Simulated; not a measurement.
## Molecular dynamics, with input and output: AlH₃OF₂ (part 1 of 5)

AlH₃OF₂, computed with RHF/def2-SVP.

It belongs to a series of runs on one base structure; here: dynamics from the highest image of the converged band. Figures and captions count atoms from 1; the log counts them from 0 in places.

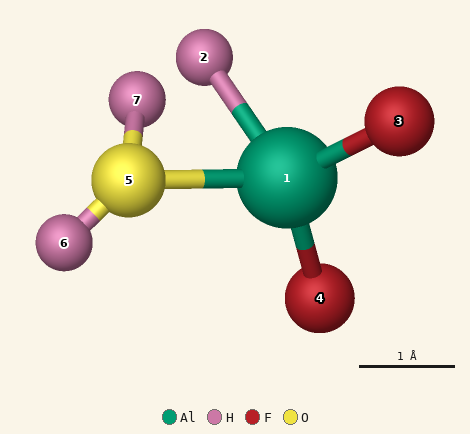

Fig. 1: The starting structure (ball-and-stick view, seen on its broad side; atoms are numbered from 1 in the order of the input). Sticks mark near contacts. Bond lengths as drawn: Al–F 1.64 to 1.65 Å, Al–H 1.75 Å, Al–O 1.80 Å and H–O 0.95 to 1.24 Å.

## Input file
```yaml
crystal:
  periodic: [false, false, false]
  atoms:
    - { symbol: Al, position_ang: [0.110572, -0.314879, -0.117998] }
    - { symbol: H, position_ang: [0.072476, 0.053623, 1.59403] }
    - { symbol: F, position_ang: [1.569838, 0.013779, -0.794409] }
    - { symbol: F, position_ang: [-1.252275, 0.195131, -0.886543] }
    - { symbol: O, position_ang: [-0.066419, -1.896213, 0.71591] }
    - { symbol: H, position_ang: [-0.69164, -2.606555, 0.673167] }
    - { symbol: H, position_ang: [-0.071253, -0.969985, 1.539843] }
basis:
  gaussian: { orbitals: def2-SVP }
hamiltonian:
  xc: hf
md:
  timestep: 0.5
  n_steps: 200
  ensemble: nve
  temperature: 100.0
  initial_velocities: maxwell_boltzmann
  seed: 9846
```

Command:
```bash
dft run input.yaml --threads 1 --pin off --max-ram 2048MiB --backend cpu --events-out ev --progress --plain --runs-dir out
```

## What the program printed
```
Engine: dft, aarch64-unknown-linux-gnu
Functional definition: HF
  exchange = exact_x
  correlation = 0
747 factors; integrals over basis functions are off by at most 3.2e-4 eV
mean field evaluation 1: about -14070.8556 eV, gradient 4.6e1 eV
mean field evaluation 2: about -14070.8887 eV, gradient 4.6e1 eV
mean field evaluation 4: about -14074.7142 eV, gradient 2.0e0 eV
mean field evaluation 8: about -14074.7415 eV, gradient 2.1e-1 eV
mean field -14074.74155820 eV, -517.2372120614 hartree, gradient 4.5e-5 eV, S^2 0.000000; 0 other end points of the search recorded, 0 dependent functions left out
the calculation of the forces begins
reference -14074.74155820 eV, -517.2372120614 hartree; 21, 21 occupied and 54, 54 virtual orbitals, 747 factors
md step     0: t =     0.00 fs  T =   100.0 K  F+E_penalty+E_count = -14074.74155820 eV  E_kin = 0.064630 eV  conserved = -14074.67692820 eV  (34 SCF iters)
these checks for a lower state are left out or cut short: starts, cluster_reference, orbital_swaps, neighbouring_geometries, increment
747 factors; integrals over basis functions are off by at most 3.2e-4 eV
mean field evaluation 16: about -14074.7414 eV, gradient 3.4e-4 eV
mean field -14074.74136950 eV, -517.2372051269 hartree, gradient 6.3e-5 eV, S^2 0.000000; 0 other end points of the search recorded, 0 dependent functions left out
the calculation of the forces begins
reference -14074.74136950 eV, -517.2372051269 hartree; 21, 21 occupied and 54, 54 virtual orbitals, 747 factors
md step     1: t =     0.50 fs  T =    99.7 K  F+E_penalty+E_count = -14074.74136950 eV  E_kin = 0.064444 eV  conserved = -14074.67692570 eV  (33 SCF iters)
[... from here on the SCF iterations and repeated set-up lines of each step are left out, up to the last step ...]
md step     2: t =     1.00 fs  T =    99.1 K  F+E_penalty+E_count = -14074.74095946 eV  E_kin = 0.064039 eV  conserved = -14074.67692002 eV  (32 SCF iters)
md step     3: t =     1.50 fs  T =    98.3 K  F+E_penalty+E_count = -14074.74041702 eV  E_kin = 0.063505 eV  conserved = -14074.67691164 eV  (32 SCF iters)
md step     4: t =     2.00 fs  T =    97.4 K  F+E_penalty+E_count = -14074.73987517 eV  E_kin = 0.062974 eV  conserved = -14074.67690111 eV  (32 SCF iters)
md step     5: t =     2.50 fs  T =    96.9 K  F+E_penalty+E_count = -14074.73950231 eV  E_kin = 0.062614 eV  conserved = -14074.67688853 eV  (33 SCF iters)
md step     6: t =     3.00 fs  T =    96.9 K  F+E_penalty+E_count = -14074.73950134 eV  E_kin = 0.062628 eV  conserved = -14074.67687313 eV  (32 SCF iters)
md step     7: t =     3.50 fs  T =    97.9 K  F+E_penalty+E_count = -14074.74012021 eV  E_kin = 0.063266 eV  conserved = -14074.67685455 eV  (32 SCF iters)
md step     8: t =     4.00 fs  T =   100.3 K  F+E_penalty+E_count = -14074.74166621 eV  E_kin = 0.064835 eV  conserved = -14074.67683129 eV  (32 SCF iters)
md step     9: t =     4.50 fs  T =   104.8 K  F+E_penalty+E_count = -14074.74452332 eV  E_kin = 0.067720 eV  conserved = -14074.67680347 eV  (32 SCF iters)
md step    10: t =     5.00 fs  T =   112.0 K  F+E_penalty+E_count = -14074.74915560 eV  E_kin = 0.072383 eV  conserved = -14074.67677227 eV  (33 SCF iters)
md step    11: t =     5.50 fs  T =   122.8 K  F+E_penalty+E_count = -14074.75609352 eV  E_kin = 0.079353 eV  conserved = -14074.67674063 eV  (32 SCF iters)
md step    12: t =     6.00 fs  T =   138.0 K  F+E_penalty+E_count = -14074.76589556 eV  E_kin = 0.089182 eV  conserved = -14074.67671365 eV  (32 SCF iters)
md step    13: t =     6.50 fs  T =   158.4 K  F+E_penalty+E_count = -14074.77908024 eV  E_kin = 0.102381 eV  conserved = -14074.67669895 eV  (32 SCF iters)
md step    14: t =     7.00 fs  T =   184.6 K  F+E_penalty+E_count = -14074.79602544 eV  E_kin = 0.119319 eV  conserved = -14074.67670622 eV  (33 SCF iters)
md step    15: t =     7.50 fs  T =   216.8 K  F+E_penalty+E_count = -14074.81684239 eV  E_kin = 0.140097 eV  conserved = -14074.67674508 eV  (32 SCF iters)
md step    16: t =     8.00 fs  T =   254.4 K  F+E_penalty+E_count = -14074.84126121 eV  E_kin = 0.164443 eV  conserved = -14074.67681861 eV  (31 SCF iters)
md step    17: t =     8.50 fs  T =   296.6 K  F+E_penalty+E_count = -14074.86861997 eV  E_kin = 0.191707 eV  conserved = -14074.67691294 eV  (31 SCF iters)
md step    18: t =     9.00 fs  T =   342.1 K  F+E_penalty+E_count = -14074.89810150 eV  E_kin = 0.221113 eV  conserved = -14074.67698802 eV  (32 SCF iters)
md step    19: t =     9.50 fs  T =   390.4 K  F+E_penalty+E_count = -14074.92932332 eV  E_kin = 0.252338 eV  conserved = -14074.67698545 eV  (32 SCF iters)
md step    20: t =    10.00 fs  T =   442.9 K  F+E_penalty+E_count = -14074.96312177 eV  E_kin = 0.286251 eV  conserved = -14074.67687063 eV  (33 SCF iters)
md step    21: t =    10.50 fs  T =   503.2 K  F+E_penalty+E_count = -14075.00189655 eV  E_kin = 0.325202 eV  conserved = -14074.67669467 eV  (55 SCF iters)
md step    22: t =    11.00 fs  T =   575.7 K  F+E_penalty+E_count = -14075.04867725 eV  E_kin = 0.372073 eV  conserved = -14074.67660474 eV  (34 SCF iters)
md step    23: t =    11.50 fs  T =   662.5 K  F+E_penalty+E_count = -14075.10489597 eV  E_kin = 0.428160 eV  conserved = -14074.67673634 eV  (33 SCF iters)
md step    24: t =    12.00 fs  T =   760.3 K  F+E_penalty+E_count = -14075.16846698 eV  E_kin = 0.491396 eV  conserved = -14074.67707074 eV  (33 SCF iters)
md step    25: t =    12.50 fs  T =   861.4 K  F+E_penalty+E_count = -14075.23417510 eV  E_kin = 0.556751 eV  conserved = -14074.67742457 eV  (33 SCF iters)
md step    26: t =    13.00 fs  T =   957.5 K  F+E_penalty+E_count = -14075.29642819 eV  E_kin = 0.618821 eV  conserved = -14074.67760699 eV  (34 SCF iters)
md step    27: t =    13.50 fs  T =  1043.8 K  F+E_penalty+E_count = -14075.35217862 eV  E_kin = 0.674625 eV  conserved = -14074.67755372 eV  (34 SCF iters)
md step    28: t =    14.00 fs  T =  1121.2 K  F+E_penalty+E_count = -14075.40199161 eV  E_kin = 0.724654 eV  conserved = -14074.67733779 eV  (32 SCF iters)
md step    29: t =    14.50 fs  T =  1194.4 K  F+E_penalty+E_count = -14075.44901704 eV  E_kin = 0.771921 eV  conserved = -14074.67709580 eV  (33 SCF iters)
md step    30: t =    15.00 fs  T =  1268.7 K  F+E_penalty+E_count = -14075.49689665 eV  E_kin = 0.819939 eV  conserved = -14074.67695793 eV  (32 SCF iters)
md step    31: t =    15.50 fs  T =  1347.2 K  F+E_penalty+E_count = -14075.54770774 eV  E_kin = 0.870700 eV  conserved = -14074.67700759 eV  (32 SCF iters)
md step    32: t =    16.00 fs  T =  1428.7 K  F+E_penalty+E_count = -14075.60065056 eV  E_kin = 0.923396 eV  conserved = -14074.67725429 eV  (33 SCF iters)
md step    33: t =    16.50 fs  T =  1507.6 K  F+E_penalty+E_count = -14075.65194417 eV  E_kin = 0.974335 eV  conserved = -14074.67760939 eV  (33 SCF iters)
md step    34: t =    17.00 fs  T =  1575.7 K  F+E_penalty+E_count = -14075.69628703 eV  E_kin = 1.018404 eV  conserved = -14074.67788277 eV  (32 SCF iters)
md step    35: t =    17.50 fs  T =  1627.7 K  F+E_penalty+E_count = -14075.72981354 eV  E_kin = 1.051955 eV  conserved = -14074.67785844 eV  (32 SCF iters)
md step    36: t =    18.00 fs  T =  1664.5 K  F+E_penalty+E_count = -14075.75324079 eV  E_kin = 1.075757 eV  conserved = -14074.67748414 eV  (33 SCF iters)
md step    37: t =    18.50 fs  T =  1694.8 K  F+E_penalty+E_count = -14075.77238551 eV  E_kin = 1.095356 eV  conserved = -14074.67702927 eV  (32 SCF iters)
md step    38: t =    19.00 fs  T =  1728.4 K  F+E_penalty+E_count = -14075.79400318 eV  E_kin = 1.117083 eV  conserved = -14074.67692061 eV  (32 SCF iters)
md step    39: t =    19.50 fs  T =  1767.5 K  F+E_penalty+E_count = -14075.81962346 eV  E_kin = 1.142339 eV  conserved = -14074.67728457 eV  (32 SCF iters)
md step    40: t =    20.00 fs  T =  1804.1 K  F+E_penalty+E_count = -14075.84379348 eV  E_kin = 1.166005 eV  conserved = -14074.67778859 eV  (32 SCF iters)
md step    41: t =    20.50 fs  T =  1827.1 K  F+E_penalty+E_count = -14075.85887326 eV  E_kin = 1.180852 eV  conserved = -14074.67802123 eV  (33 SCF iters)
md step    42: t =    21.00 fs  T =  1830.8 K  F+E_penalty+E_count = -14075.86114422 eV  E_kin = 1.183278 eV  conserved = -14074.67786622 eV  (32 SCF iters)
md step    43: t =    21.50 fs  T =  1818.5 K  F+E_penalty+E_count = -14075.85278522 eV  E_kin = 1.175299 eV  conserved = -14074.67748621 eV  (33 SCF iters)
md step    44: t =    22.00 fs  T =  1798.6 K  F+E_penalty+E_count = -14075.83957880 eV  E_kin = 1.162459 eV  conserved = -14074.67712002 eV  (32 SCF iters)
md step    45: t =    22.50 fs  T =  1779.8 K  F+E_penalty+E_count = -14075.82723270 eV  E_kin = 1.150292 eV  conserved = -14074.67694028 eV  (33 SCF iters)
md step    46: t =    23.00 fs  T =  1766.3 K  F+E_penalty+E_count = -14075.81858333 eV  E_kin = 1.141570 eV  conserved = -14074.67701367 eV  (32 SCF iters)
md step    47: t =    23.50 fs  T =  1756.4 K  F+E_penalty+E_count = -14075.81248541 eV  E_kin = 1.135188 eV  conserved = -14074.67729770 eV  (32 SCF iters)
md step    48: t =    24.00 fs  T =  1743.6 K  F+E_penalty+E_count = -14075.80452167 eV  E_kin = 1.126883 eV  conserved = -14074.67763886 eV  (33 SCF iters)
md step    49: t =    24.50 fs  T =  1720.1 K  F+E_penalty+E_count = -14075.78950462 eV  E_kin = 1.111707 eV  conserved = -14074.67779778 eV  (31 SCF iters)
md step    50: t =    25.00 fs  T =  1682.8 K  F+E_penalty+E_count = -14075.76519627 eV  E_kin = 1.087623 eV  conserved = -14074.67757351 eV  (31 SCF iters)
md step    51: t =    25.50 fs  T =  1637.3 K  F+E_penalty+E_count = -14075.73520429 eV  E_kin = 1.058183 eV  conserved = -14074.67702113 eV  (35 SCF iters)
md step    52: t =    26.00 fs  T =  1595.8 K  F+E_penalty+E_count = -14075.70788578 eV  E_kin = 1.031346 eV  conserved = -14074.67653953 eV  (36 SCF iters)
md step    53: t =    26.50 fs  T =  1568.7 K  F+E_penalty+E_count = -14075.69039968 eV  E_kin = 1.013864 eV  conserved = -14074.67653610 eV  (36 SCF iters)
md step    54: t =    27.00 fs  T =  1556.4 K  F+E_penalty+E_count = -14075.68286242 eV  E_kin = 1.005898 eV  conserved = -14074.67696405 eV  (36 SCF iters)
md step    55: t =    27.50 fs  T =  1549.8 K  F+E_penalty+E_count = -14075.67901038 eV  E_kin = 1.001629 eV  conserved = -14074.67738177 eV  (58 SCF iters)
md step    56: t =    28.00 fs  T =  1539.7 K  F+E_penalty+E_count = -14075.67255625 eV  E_kin = 0.995111 eV  conserved = -14074.67744572 eV  (36 SCF iters)
md step    57: t =    28.50 fs  T =  1524.4 K  F+E_penalty+E_count = -14075.66238236 eV  E_kin = 0.985215 eV  conserved = -14074.67716722 eV  (36 SCF iters)
md step    58: t =    29.00 fs  T =  1509.9 K  F+E_penalty+E_count = -14075.65263887 eV  E_kin = 0.975866 eV  conserved = -14074.67677281 eV  (36 SCF iters)
md step    59: t =    29.50 fs  T =  1505.3 K  F+E_penalty+E_count = -14075.64939488 eV  E_kin = 0.972898 eV  conserved = -14074.67649684 eV  (36 SCF iters)
md step    60: t =    30.00 fs  T =  1517.1 K  F+E_penalty+E_count = -14075.65696726 eV  E_kin = 0.980492 eV  conserved = -14074.67647488 eV  (36 SCF iters)
md step    61: t =    30.50 fs  T =  1545.7 K  F+E_penalty+E_count = -14075.67568935 eV  E_kin = 0.998960 eV  conserved = -14074.67672920 eV  (36 SCF iters)
md step    62: t =    31.00 fs  T =  1585.0 K  F+E_penalty+E_count = -14075.70154761 eV  E_kin = 1.024382 eV  conserved = -14074.67716570 eV  (36 SCF iters)
md step    63: t =    31.50 fs  T =  1624.9 K  F+E_penalty+E_count = -14075.72773731 eV  E_kin = 1.050159 eV  conserved = -14074.67757875 eV  (36 SCF iters)
md step    64: t =    32.00 fs  T =  1656.0 K  F+E_penalty+E_count = -14075.74796016 eV  E_kin = 1.070250 eV  conserved = -14074.67771032 eV  (37 SCF iters)
md step    65: t =    32.50 fs  T =  1675.6 K  F+E_penalty+E_count = -14075.76033967 eV  E_kin = 1.082908 eV  conserved = -14074.67743150 eV  (36 SCF iters)
md step    66: t =    33.00 fs  T =  1689.9 K  F+E_penalty+E_count = -14075.76913862 eV  E_kin = 1.092186 eV  conserved = -14074.67695309 eV  (35 SCF iters)
md step    67: t =    33.50 fs  T =  1709.2 K  F+E_penalty+E_count = -14075.78140408 eV  E_kin = 1.104657 eV  conserved = -14074.67674733 eV  (35 SCF iters)
md step    68: t =    34.00 fs  T =  1737.6 K  F+E_penalty+E_count = -14075.80007304 eV  E_kin = 1.123008 eV  conserved = -14074.67706526 eV  (35 SCF iters)
md step    69: t =    34.50 fs  T =  1768.2 K  F+E_penalty+E_count = -14075.82040667 eV  E_kin = 1.142776 eV  conserved = -14074.67763035 eV  (35 SCF iters)
md step    70: t =    35.00 fs  T =  1788.6 K  F+E_penalty+E_count = -14075.83392863 eV  E_kin = 1.155959 eV  conserved = -14074.67796935 eV  (35 SCF iters)
md step    71: t =    35.50 fs  T =  1790.9 K  F+E_penalty+E_count = -14075.83535418 eV  E_kin = 1.157469 eV  conserved = -14074.67788508 eV  (36 SCF iters)
md step    72: t =    36.00 fs  T =  1776.6 K  F+E_penalty+E_count = -14075.82575914 eV  E_kin = 1.148245 eV  conserved = -14074.67751445 eV  (35 SCF iters)
md step    73: t =    36.50 fs  T =  1754.0 K  F+E_penalty+E_count = -14075.81073476 eV  E_kin = 1.133620 eV  conserved = -14074.67711448 eV  (32 SCF iters)
md step    74: t =    37.00 fs  T =  1732.3 K  F+E_penalty+E_count = -14075.79647652 eV  E_kin = 1.119590 eV  conserved = -14074.67688623 eV  (32 SCF iters)
md step    75: t =    37.50 fs  T =  1716.9 K  F+E_penalty+E_count = -14075.78655281 eV  E_kin = 1.109634 eV  conserved = -14074.67691876 eV  (32 SCF iters)
md step    76: t =    38.00 fs  T =  1707.0 K  F+E_penalty+E_count = -14075.78042820 eV  E_kin = 1.103243 eV  conserved = -14074.67718494 eV  (32 SCF iters)
md step    77: t =    38.50 fs  T =  1696.4 K  F+E_penalty+E_count = -14075.77392422 eV  E_kin = 1.096385 eV  conserved = -14074.67753962 eV  (32 SCF iters)
md step    78: t =    39.00 fs  T =  1677.0 K  F+E_penalty+E_count = -14075.76160179 eV  E_kin = 1.083862 eV  conserved = -14074.67773991 eV  (32 SCF iters)
md step    79: t =    39.50 fs  T =  1644.8 K  F+E_penalty+E_count = -14075.74056584 eV  E_kin = 1.063004 eV  conserved = -14074.67756187 eV  (32 SCF iters)
md step    80: t =    40.00 fs  T =  1604.1 K  F+E_penalty+E_count = -14075.71373163 eV  E_kin = 1.036705 eV  conserved = -14074.67702699 eV  (33 SCF iters)
md step    81: t =    40.50 fs  T =  1566.9 K  F+E_penalty+E_count = -14075.68921672 eV  E_kin = 1.012694 eV  conserved = -14074.67652309 eV  (32 SCF iters)
md step    82: t =    41.00 fs  T =  1544.2 K  F+E_penalty+E_count = -14075.67449865 eV  E_kin = 0.998003 eV  conserved = -14074.67649539 eV  (32 SCF iters)
md step    83: t =    41.50 fs  T =  1536.6 K  F+E_penalty+E_count = -14075.67001244 eV  E_kin = 0.993072 eV  conserved = -14074.67694006 eV  (32 SCF iters)
md step    84: t =    42.00 fs  T =  1534.6 K  F+E_penalty+E_count = -14075.66920272 eV  E_kin = 0.991792 eV  conserved = -14074.67741042 eV  (32 SCF iters)
md step    85: t =    42.50 fs  T =  1527.8 K  F+E_penalty+E_count = -14075.66494692 eV  E_kin = 0.987421 eV  conserved = -14074.67752607 eV  (32 SCF iters)
md step    86: t =    43.00 fs  T =  1513.3 K  F+E_penalty+E_count = -14075.65529464 eV  E_kin = 0.978022 eV  conserved = -14074.67727306 eV  (32 SCF iters)
md step    87: t =    43.50 fs  T =  1496.3 K  F+E_penalty+E_count = -14075.64396043 eV  E_kin = 0.967082 eV  conserved = -14074.67687854 eV  (33 SCF iters)
md step    88: t =    44.00 fs  T =  1486.0 K  F+E_penalty+E_count = -14075.63700197 eV  E_kin = 0.960416 eV  conserved = -14074.67658588 eV  (33 SCF iters)
md step    89: t =    44.50 fs  T =  1489.2 K  F+E_penalty+E_count = -14075.63900242 eV  E_kin = 0.962462 eV  conserved = -14074.67654059 eV  (32 SCF iters)
md step    90: t =    45.00 fs  T =  1506.9 K  F+E_penalty+E_count = -14075.65068236 eV  E_kin = 0.973912 eV  conserved = -14074.67677009 eV  (55 SCF iters)
md step    91: t =    45.50 fs  T =  1533.7 K  F+E_penalty+E_count = -14075.66844014 eV  E_kin = 0.991257 eV  conserved = -14074.67718341 eV  (33 SCF iters)
md step    92: t =    46.00 fs  T =  1560.1 K  F+E_penalty+E_count = -14075.68586398 eV  E_kin = 1.008290 eV  conserved = -14074.67757431 eV  (32 SCF iters)
md step    93: t =    46.50 fs  T =  1577.2 K  F+E_penalty+E_count = -14075.69704425 eV  E_kin = 1.019363 eV  conserved = -14074.67768087 eV  (33 SCF iters)
md step    94: t =    47.00 fs  T =  1583.1 K  F+E_penalty+E_count = -14075.70054996 eV  E_kin = 1.023180 eV  conserved = -14074.67737026 eV  (33 SCF iters)
md step    95: t =    47.50 fs  T =  1584.9 K  F+E_penalty+E_count = -14075.70119359 eV  E_kin = 1.024337 eV  conserved = -14074.67685661 eV  (36 SCF iters)
md step    96: t =    48.00 fs  T =  1593.7 K  F+E_penalty+E_count = -14075.70660731 eV  E_kin = 1.029983 eV  conserved = -14074.67662428 eV  (37 SCF iters)
md step    97: t =    48.50 fs  T =  1614.2 K  F+E_penalty+E_count = -14075.72016045 eV  E_kin = 1.043228 eV  conserved = -14074.67693243 eV  (37 SCF iters)
md step    98: t =    49.00 fs  T =  1639.8 K  F+E_penalty+E_count = -14075.73727141 eV  E_kin = 1.059772 eV  conserved = -14074.67749976 eV  (36 SCF iters)
md step    99: t =    49.50 fs  T =  1658.0 K  F+E_penalty+E_count = -14075.74941748 eV  E_kin = 1.071573 eV  conserved = -14074.67784472 eV  (36 SCF iters)
md step   100: t =    50.00 fs  T =  1660.9 K  F+E_penalty+E_count = -14075.75119716 eV  E_kin = 1.073428 eV  conserved = -14074.67776935 eV  (37 SCF iters)
md step   101: t =    50.50 fs  T =  1649.6 K  F+E_penalty+E_count = -14075.74352662 eV  E_kin = 1.066111 eV  conserved = -14074.67741572 eV  (36 SCF iters)
md step   102: t =    51.00 fs  T =  1631.9 K  F+E_penalty+E_count = -14075.73173078 eV  E_kin = 1.054687 eV  conserved = -14074.67704392 eV  (36 SCF iters)
md step   103: t =    51.50 fs  T =  1616.5 K  F+E_penalty+E_count = -14075.72158257 eV  E_kin = 1.044729 eV  conserved = -14074.67685398 eV  (37 SCF iters)
md step   104: t =    52.00 fs  T =  1607.8 K  F+E_penalty+E_count = -14075.71608223 eV  E_kin = 1.039151 eV  conserved = -14074.67693074 eV  (37 SCF iters)
md step   105: t =    52.50 fs  T =  1604.2 K  F+E_penalty+E_count = -14075.71404375 eV  E_kin = 1.036803 eV  conserved = -14074.67724098 eV  (36 SCF iters)
md step   106: t =    53.00 fs  T =  1598.4 K  F+E_penalty+E_count = -14075.71065040 eV  E_kin = 1.033018 eV  conserved = -14074.67763264 eV  (36 SCF iters)
md step   107: t =    53.50 fs  T =  1581.4 K  F+E_penalty+E_count = -14075.69994473 eV  E_kin = 1.022088 eV  conserved = -14074.67785703 eV  (36 SCF iters)
md step   108: t =    54.00 fs  T =  1548.9 K  F+E_penalty+E_count = -14075.67871611 eV  E_kin = 1.001026 eV  conserved = -14074.67769024 eV  (37 SCF iters)
md step   109: t =    54.50 fs  T =  1504.9 K  F+E_penalty+E_count = -14075.64975289 eV  E_kin = 0.972589 eV  conserved = -14074.67716348 eV  (37 SCF iters)
md step   110: t =    55.00 fs  T =  1461.3 K  F+E_penalty+E_count = -14075.62108479 eV  E_kin = 0.944409 eV  conserved = -14074.67667565 eV  (36 SCF iters)
md step   111: t =    55.50 fs  T =  1428.6 K  F+E_penalty+E_count = -14075.59998976 eV  E_kin = 0.923326 eV  conserved = -14074.67666378 eV  (36 SCF iters)
md step   112: t =    56.00 fs  T =  1407.4 K  F+E_penalty+E_count = -14075.58669289 eV  E_kin = 0.909588 eV  conserved = -14074.67710467 eV  (37 SCF iters)
md step   113: t =    56.50 fs  T =  1388.2 K  F+E_penalty+E_count = -14075.57471242 eV  E_kin = 0.897171 eV  conserved = -14074.67754160 eV  (37 SCF iters)
```

The run behind this (7 atoms in its input) took 1.9 min of wall time on one thread of Arm Neoverse V2, with a peak memory of 0.14 GiB. The host was shared, and the program was a development build.
